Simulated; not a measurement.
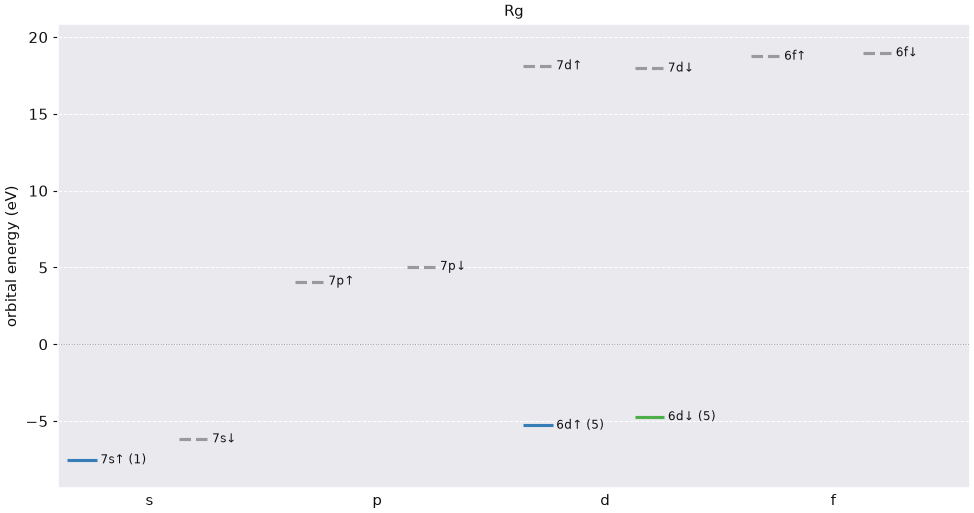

**Figure 1.** The outer levels are drawn (occupations in brackets, up spins at the left of each column and down spins at the right, empty levels dashed). The highest occupied level is 6d down at −4.72 eV. From the top down the occupied levels run 6d down (−4.72 eV), 6d up (−5.28 eV), 7s up (−7.53 eV). The lowest empty level drawn is 7s down at −6.19 eV, below the highest occupied one, so this filling isn't the aufbau one. The largest exchange splitting (down less up) among the shells drawn in both spins is that of 7s, 1.34 eV. The order isn't aufbau: the empty 7s down level lies under the highest occupied one.

Run report: Rg, atomic calculation

System: the neutral roentgenium atom in the configuration [Rn] 5f14 6d10 7s1 (high spin). It sits in a hard spherical wall of radius 5 bohr.
Method: scalar-relativistic Kohn-Sham, r2SCAN, spin-polarised, spherical densities, finite nucleus (the in-house radial solver).

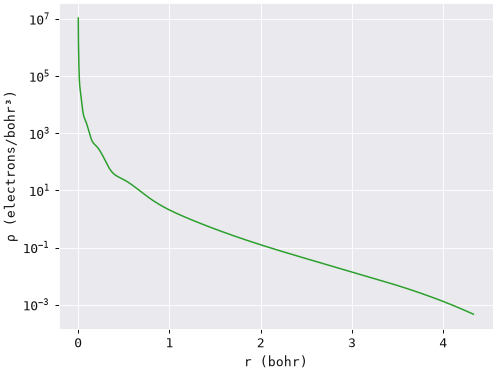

**Figure 2.** The electron density ρ(r) on a logarithmic scale. The density falls from 1.1×10⁷ electrons/bohr³ at the inner end (r = 0.00045 bohr). The steps in the slope mark the shells; the radial density has its minima at 0.012, 0.056, 0.16 and 0.41 bohr. The wall forces the density to zero at its radius.

Input and output of the run follow.

### Input
```
Z 111
configuration [Rn] 5f14 6d10 7s1 7p0 6f0 7d0
relativity scalar-relativistic
functional r2scan,r2scan
spin polarised
nucleus finite rms 6.0522 fm
wall 5 bohr
c 137.035999084
```

Energies in input and log are in hartree, lengths in bohr (the nuclear radius in fm).

### Log
```
1s      1   1.0000       -6896.57433174
2s      1   1.0000       -1398.99564237
2p      1   3.0000       -1057.93308682
3s      1   1.0000        -374.41428940
3p      1   3.0000        -283.10740005
3d      1   5.0000        -226.41304387
4s      1   1.0000        -106.43755325
4p      1   3.0000         -76.83207393
4d      1   5.0000         -55.16168223
4f      1   7.0000         -34.91575343
5s      1   1.0000         -27.11532316
5p      1   3.0000         -17.37284936
5d      1   5.0000          -9.51150011
5f      1   7.0000          -2.28554627
6s      1   1.0000          -4.61918510
6p      1   3.0000          -2.04673718
6d      1   5.0000          -0.19396801
7s      1   1.0000          -0.27663022
7p      1   0.0000           0.14974636
6f      1   0.0000           0.68911768
7d      1   0.0000           0.66623561
1s      2   1.0000       -6896.57357253
2s      2   1.0000       -1398.99554778
2p      2   3.0000       -1057.93302222
3s      2   1.0000        -374.41390743
3p      2   3.0000        -283.10703758
3d      2   5.0000        -226.41277508
4s      2   1.0000        -106.43684643
4p      2   3.0000         -76.83123836
4d      2   5.0000         -55.16082513
4f      2   7.0000         -34.91502058
5s      2   1.0000         -27.11477912
5p      2   3.0000         -17.37207989
5d      2   5.0000          -9.51001436
5f      2   7.0000          -2.28397151
6s      2   1.0000          -4.61908356
6p      2   3.0000          -2.04596118
6d      2   5.0000          -0.17343714
7s      2   0.0000          -0.22744535
7p      2   0.0000           0.18505976
6f      2   0.0000           0.69738880
7d      2   0.0000           0.66071976
Etot -45787.00529698638
Ekin 60120.6340070669
Encl -121619.66943343681
Eh 16382.580880775964
Exc -670.5507513924434
err 2.861030410211491e-06
it 11
```

### Orbitals

| orbital | occupation | energy (eV) | ⟨r⟩ (bohr) | outer maximum (bohr) |
| --- | --- | --- | --- | --- |
| 1s up | 1 | −187665.3 | 0.009981 | 0.00540 |
| 1s down | 1 | −187665.3 | 0.009981 | 0.00540 |
| 2s up | 1 | −38068.6 | 0.04189 | 0.0349 |
| 2s down | 1 | −38068.6 | 0.04189 | 0.0349 |
| 2p up | 3 | −28787.8 | 0.04205 | 0.0322 |
| 2p down | 3 | −28787.8 | 0.04205 | 0.0322 |
| 3s up | 1 | −10188.3 | 0.1093 | 0.101 |
| 3s down | 1 | −10188.3 | 0.1093 | 0.101 |
| 3p up | 3 | −7703.7 | 0.1187 | 0.109 |
| 3p down | 3 | −7703.7 | 0.1187 | 0.109 |
| 3d up | 5 | −6161.0 | 0.1095 | 0.0905 |
| 3d down | 5 | −6161.0 | 0.1095 | 0.0905 |
| 4s up | 1 | −2896.3 | 0.2332 | 0.224 |
| 4s down | 1 | −2896.3 | 0.2332 | 0.224 |
| 4p up | 3 | −2090.7 | 0.2608 | 0.250 |
| 4p down | 3 | −2090.7 | 0.2608 | 0.250 |
| 4d up | 5 | −1501.0 | 0.2696 | 0.252 |
| 4d down | 5 | −1501.0 | 0.2696 | 0.252 |
| 4f up | 7 | −950.106 | 0.2564 | 0.213 |
| 4f down | 7 | −950.086 | 0.2564 | 0.213 |
| 5s up | 1 | −737.846 | 0.4630 | 0.448 |
| 5s down | 1 | −737.831 | 0.4629 | 0.448 |
| 5p up | 3 | −472.739 | 0.5338 | 0.511 |
| 5p down | 3 | −472.718 | 0.5338 | 0.511 |
| 5d up | 5 | −258.821 | 0.6028 | 0.562 |
| 5d down | 5 | −258.781 | 0.6028 | 0.562 |
| 6s up | 1 | −125.694 | 0.9550 | 0.893 |
| 6s down | 1 | −125.692 | 0.9551 | 0.894 |
| 5f up | 7 | −62.193 | 0.7300 | 0.625 |
| 5f down | 7 | −62.150 | 0.7300 | 0.625 |
| 6p up | 3 | −55.695 | 1.206 | 1.09 |
| 6p down | 3 | −55.673 | 1.202 | 1.09 |
| 7s up | 1 | −7.527 | 2.386 | 2.15 |
| 7s down | 0 | −6.189 | 2.387 | 2.14 |
| 6d up | 5 | −5.278 | 1.817 | 1.45 |
| 6d down | 5 | −4.719 | 1.793 | 1.44 |
| 7p up | 0 | 4.075 | 2.882 | 2.85 |
| 7p down | 0 | 5.036 | 2.917 | 2.90 |
| 7d down | 0 | 17.979 | 3.116 | 3.54 |
| 7d up | 0 | 18.129 | 3.068 | 3.53 |
| 6f up | 0 | 18.752 | 3.046 | 3.16 |
| 6f down | 0 | 18.977 | 3.089 | 3.24 |

### Slater integrals of the outer shells (hartree)

| integral | value |
| --- | --- |
| F0(6d,6d) | 0.4971 |
| F2(6d,6d) | 0.2600 |
| F4(6d,6d) | 0.1721 |
| F0(6d,7s) | 0.4170 |
| G2(6d,7s) | 0.1551 |
| F0(6d,6p) | 0.5816 |
| F2(6d,6p) | 0.2761 |
| G1(6d,6p) | 0.3052 |
| G3(6d,6p) | 0.1909 |
| F0(6d,5f) | 0.6309 |
| F2(6d,5f) | 0.1776 |
| F4(6d,5f) | 0.0865 |
| G1(6d,5f) | 0.0587 |
| G3(6d,5f) | 0.0526 |

### Key numbers

```
                       quantity                      value
                        outcome                  converged
                   total energy        −45787.0053 hartree
                 kinetic energy         60120.6340 hartree
        electron–nucleus energy       −121619.6694 hartree
                 Hartree energy         16382.5809 hartree
    exchange–correlation energy        −670.550751 hartree
radius at density 0.001 e/bohr³                  4.10 bohr
           pressure on the wall                   10.5 GPa
                 SCF iterations                         11
                       hardware  1 CPU thread, shared host
```

Run time: the run behind this needed 0.34 s on one thread (processor not recorded).
